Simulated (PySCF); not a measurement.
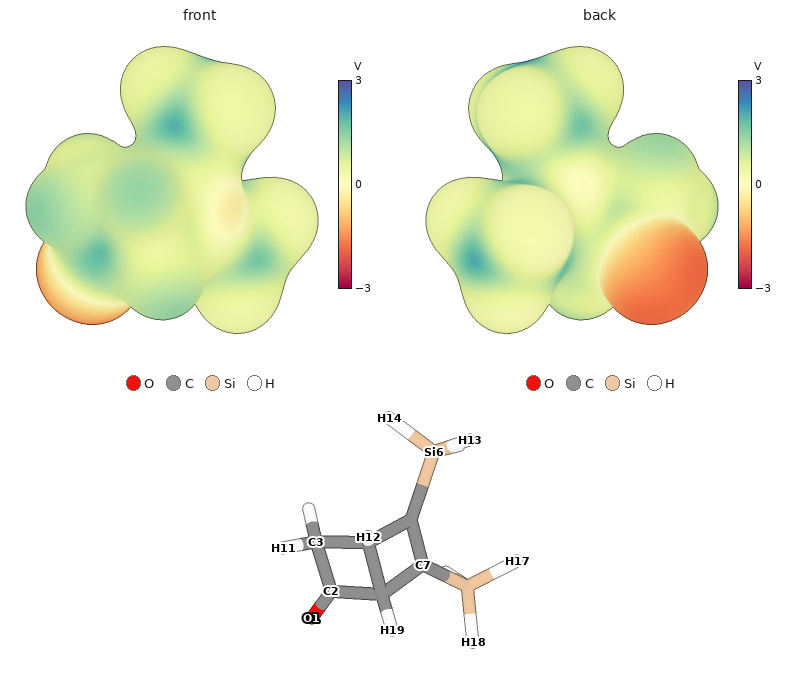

The picture shows: C₆H₁₀OSi₂. The molecular electrostatic potential painted on the density surface at 0.004 e/bohr³, seen from the front and from behind; the colour scale runs from red (negative) to blue (positive). The bare structure is drawn below in the same view.

Geometry: GFN2-xTB.

Theory: PySCF, PBE0/pcSseg-1, SCF density, gas phase, non-relativistic.

Input file:

```
{"job": {"kind": "nmr", "xc": "PBE0", "basis": "pcSseg-1"}, "charge": 0, "multiplicity": 1}
O     -1.954460     2.436157     0.009340
C     -0.862780     1.950888     0.077047
C      0.367242     1.988388    -0.806903
C      1.063490     1.019492     0.173982
C      0.704353    -0.424227    -0.103931
Si     1.477836    -1.684997    -1.246631
C     -0.389154    -0.397198     0.688836
Si    -1.787614    -1.572521     1.101369
C     -0.183986     1.051852     1.091435
H      0.241521     1.638178    -1.829303
H      0.803744     2.986190    -0.825126
H      2.066907     1.267511     0.505996
H      2.617908    -2.310852    -0.571065
H      1.955394    -0.979147    -2.440397
H      0.472105    -2.683662    -1.604568
H     -2.747253    -1.592347    -0.003707
H     -1.214252    -2.904707     1.304213
H     -2.426539    -1.098880     2.329472
H     -0.214264     1.319135     2.142480
```

Launched as:

```sh
OMP_NUM_THREADS=1 python probes_run.py task.json out
```

Question: Where is the surface potential most negative and most positive?

Answer: The most negative region (about −1.8 V) lies over O1, the most positive (about +1.9 V) over Si6 and Si8. O1 is a likely acceptor of a hydrogen bond.

Time and hardware: the PBE0/pcSseg-1 NMR shielding run behind this (19 atoms in its input) took 63 s (wall time) on one thread of Arm Neoverse V1, with a peak memory of 0.96 GiB. The host was shared with other jobs, which can slow a run.
